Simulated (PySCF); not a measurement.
**Geometry relaxation of C₃H₇FSSi**

The run: geometry relaxation of C₃H₇FSSi. Method and program: PBE0-D3(BJ)/def2-SVP geometry optimisation, gas phase (PySCF 2.14.0).

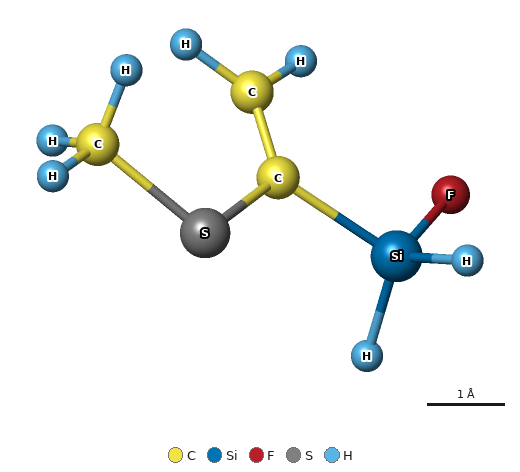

*The structure as given in the input (ball-and-stick view, seen at a tilt).*

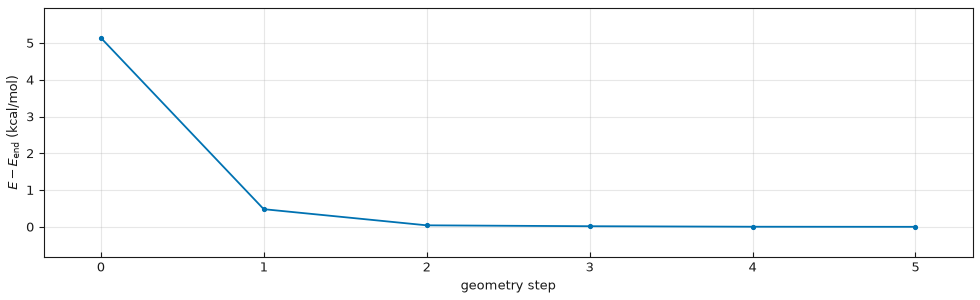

*Progress of the relaxation, step by step (steps are counted from 0).*

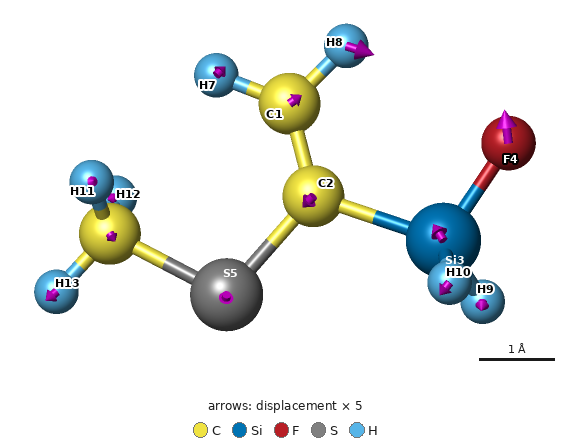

*The starting structure with the displacements as pink arrows, magnified 5 times (ball-and-stick view, seen at a tilt). The two geometries are laid on each other by the best rigid fit.*

The energy falls by 5.14 kcal/mol in 5 geometry steps. Largest force component: 2.4 eV/Å at the start, 0.0074 eV/Å at the end. The largest move after the best rigid fit is that of F4, 0.093 Å. Largest moves by element: F 0.093 Å, H 0.081 Å, Si 0.059 Å, C 0.047 Å, S 0.039 Å. Distances before and after: Si3–H10 1.433 → 1.488 Å, Si3–F4 1.580 → 1.628 Å, C1–C2 1.310 → 1.344 Å, C6–H11 1.074 → 1.100 Å. Among the angles that change: H9–Si3–H10 116.0° → 110.4°, C1–C2–Si3 124.3° → 118.9°, C1–C2–S5 123.2° → 126.9°. (Atoms are counted from 1 in the order of the input.)

The input and output of the run follow.

Input file
```
{"job": {"xc": "PBE0", "basis": "def2-SVP", "d3": "d3bj", "grid": 1, "shake": 0.01, "kind": "geom"}, "charge": 0, "multiplicity": 1}
C     -0.335500     1.240560     0.201360
C     -0.433390    -0.062500     0.104820
Si    -2.021850    -1.044070     0.438810
F     -3.097000     0.050190     0.816450
S      0.923530    -1.107850    -0.351620
C      2.300310     0.057270    -0.613650
H      0.543820     1.839390     0.004470
H     -1.213710     1.834620     0.474720
H     -1.869600    -1.878570     1.644890
H     -2.491450    -1.718290    -0.735210
H      2.051890     0.728760    -1.414350
H      2.520830     0.595480     0.312710
H      3.127940    -0.551880    -0.893710
```

The first line tells a small driver script what to run in PySCF; the rest is the geometry in Å.

Launch command:
```bash
OMP_NUM_THREADS=1 python <driver script> task.json out
```

What the program printed
```
step   0  E = -905.20952853  max force = 0.046543
step   1  E = -905.21695886  max force = 0.008458
step   2  E = -905.21765855  max force = 0.002650
step   3  E = -905.21769759  max force = 0.001253
step   4  E = -905.21771959  max force = 0.000527
step   5  E = -905.21772392  max force = 0.000145
optimisation converged
```

Trajectory as extended XYZ (Å, eV, eV/Å), 6 frames, from step=0 to step=5
```
13
Properties=species:S:1:pos:R:3:forces:R:3 step=0 energy=-24632.00591
C    -0.3355    1.2406    0.2014   -0.8994   2.0766   0.3256
C    -0.4334   -0.0625    0.1048    0.5472  -2.3933  -0.3862
Si   -2.0219   -1.0441    0.4388    1.6746   0.2904   0.4888
F    -3.0970    0.0502    0.8165   -1.4211   1.3344   0.3799
S     0.9235   -1.1079   -0.3516    0.0996   0.0869   0.0087
C     2.3003    0.0573   -0.6137   -1.2672  -0.3554   0.8651
H     0.5438    1.8394    0.0045    0.4946   0.0023  -0.0865
H    -1.2137    1.8346    0.4747   -0.0787  -0.0720   0.0552
H    -1.8696   -1.8786    1.6449    0.1196  -0.3967   0.0295
H    -2.4914   -1.7183   -0.7352   -0.2268  -0.7209  -0.8603
H     2.0519    0.7288   -1.4143   -0.1247   0.6600  -0.6256
H     2.5208    0.5955    0.3127    0.0820   0.1455   0.1050
H     3.1279   -0.5519   -0.8937    1.0006  -0.6579  -0.2993
13
Properties=species:S:1:pos:R:3:forces:R:3 step=1 energy=-24632.20810
C    -0.3294    1.1620    0.0670    0.1470  -0.3298  -0.0489
C    -0.4371   -0.1785   -0.0436   -0.3103   0.3506   0.1385
Si   -2.1075   -0.9732    0.2858   -0.1345  -0.0010  -0.1499
F    -3.1988    0.1984    0.6503    0.4349  -0.3351  -0.0975
S     0.8129   -1.3181   -0.4793   -0.0145  -0.0148  -0.0101
C     2.2152   -0.2476   -0.8015    0.2438   0.0307  -0.1578
H     0.6023    1.7052   -0.1118    0.0126   0.0172  -0.0056
H    -1.1975    1.7540    0.3569   -0.1034   0.0557   0.0095
H    -2.0072   -1.9456    1.4050   -0.0751   0.0822   0.1470
H    -2.5754   -1.7107   -0.9251   -0.0526   0.1329   0.0323
H     1.9889    0.4590   -1.6187    0.0327  -0.0670   0.0854
H     2.5106    0.3089    0.1012   -0.0072  -0.0157  -0.0097
H     3.0525   -0.8975   -1.1118   -0.1734   0.0941   0.0667
13
Properties=species:S:1:pos:R:3:forces:R:3 step=2 energy=-24632.22714
C    -0.3334    1.1572    0.0639   -0.0656  -0.0272   0.0125
C    -0.4474   -0.1789   -0.0454    0.0051   0.0799   0.0059
Si   -2.1031   -0.9926    0.2772   -0.1363   0.0203   0.0086
F    -3.1622    0.1934    0.6444    0.1052  -0.0734  -0.0243
S     0.8114   -1.3084   -0.4889    0.0653  -0.0371  -0.0236
C     2.2253   -0.2419   -0.7973    0.0384   0.0184  -0.0174
H     0.5976    1.7025   -0.1156    0.0036  -0.0243  -0.0034
H    -1.2065    1.7522    0.3455    0.0039  -0.0017   0.0022
H    -2.0333   -1.9395    1.4243    0.0038   0.0365   0.0146
H    -2.6034   -1.7042   -0.9313    0.0122   0.0276  -0.0022
H     2.0114    0.4726   -1.6066   -0.0019  -0.0077   0.0099
H     2.5227    0.3015    0.1120   -0.0081  -0.0039   0.0056
H     3.0507   -0.8975   -1.1078   -0.0255  -0.0074   0.0116
13
Properties=species:S:1:pos:R:3:forces:R:3 step=3 energy=-24632.22820
C    -0.3482    1.1484    0.0629    0.0644   0.0164  -0.0128
C    -0.4457   -0.1870   -0.0528   -0.0245  -0.0549  -0.0065
Si   -2.1055   -0.9909    0.2727   -0.0182  -0.0309   0.0147
F    -3.1417    0.2106    0.6383   -0.0179   0.0140   0.0033
S     0.8214   -1.3108   -0.5000   -0.0236   0.0309   0.0034
C     2.2368   -0.2412   -0.7937   -0.0156   0.0200   0.0174
H     0.5822    1.6941   -0.1171   -0.0002   0.0313   0.0064
H    -1.2248    1.7369    0.3481    0.0203  -0.0141  -0.0079
H    -2.0446   -1.9243    1.4309   -0.0007   0.0027  -0.0050
H    -2.6166   -1.6946   -0.9343    0.0015  -0.0056  -0.0063
H     2.0278    0.4781   -1.5993    0.0013   0.0037  -0.0058
H     2.5286    0.2949    0.1215   -0.0011   0.0006   0.0020
H     3.0602   -0.8981   -1.1028    0.0142  -0.0141  -0.0030
13
Properties=species:S:1:pos:R:3:forces:R:3 step=4 energy=-24632.22880
C    -0.3398    1.1478    0.0589    0.0023   0.0145   0.0057
C    -0.4476   -0.1872   -0.0561   -0.0001  -0.0271  -0.0072
Si   -2.1089   -0.9912    0.2714    0.0063   0.0060   0.0055
F    -3.1450    0.2104    0.6370   -0.0134   0.0099   0.0003
S     0.8176   -1.3117   -0.5037   -0.0003   0.0077  -0.0060
C     2.2337   -0.2409   -0.7896   -0.0026  -0.0024   0.0071
H     0.5907    1.6942   -0.1199    0.0003  -0.0057   0.0013
H    -1.2136    1.7389    0.3451   -0.0021   0.0049  -0.0014
H    -2.0461   -1.9234    1.4299    0.0002  -0.0004  -0.0020
H    -2.6193   -1.6961   -0.9355    0.0022  -0.0033  -0.0027
H     2.0277    0.4803   -1.5943    0.0021  -0.0009  -0.0016
H     2.5219    0.2929    0.1282   -0.0017  -0.0003   0.0011
H     3.0583   -0.8976   -1.0971    0.0069  -0.0029   0.0001
13
Properties=species:S:1:pos:R:3:forces:R:3 step=5 energy=-24632.22892
C    -0.3379    1.1479    0.0572   -0.0019  -0.0003   0.0046
C    -0.4491   -0.1869   -0.0594   -0.0016  -0.0036  -0.0024
Si   -2.1114   -0.9888    0.2694    0.0068   0.0074  -0.0006
F    -3.1477    0.2133    0.6343   -0.0029   0.0028  -0.0026
S     0.8149   -1.3120   -0.5081    0.0026  -0.0019  -0.0063
C     2.2342   -0.2430   -0.7860   -0.0006  -0.0047   0.0029
H     0.5950    1.6906   -0.1206   -0.0017   0.0004   0.0009
H    -1.2097    1.7421    0.3433   -0.0010   0.0015   0.0000
H    -2.0481   -1.9204    1.4284   -0.0014   0.0015  -0.0002
H    -2.6216   -1.6950   -0.9369    0.0003  -0.0010  -0.0005
H     2.0329    0.4801   -1.5903    0.0026  -0.0016   0.0000
H     2.5188    0.2887    0.1341   -0.0007  -0.0001   0.0014
H     3.0595   -0.9003   -1.0911   -0.0006  -0.0005   0.0028
```

Summary

| quantity | value |
| --- | --- |
| outcome | converged |
| total energy | −905.217724 hartree |
| dipole moment | 2.20 D |
| point group | C1 |
| hardware | 1 CPU thread, shared host |
| wall time | 47 s |
| peak memory | 0.52 GiB |

Hardware used: one thread of Arm Neoverse V1. The machine was shared with other jobs.
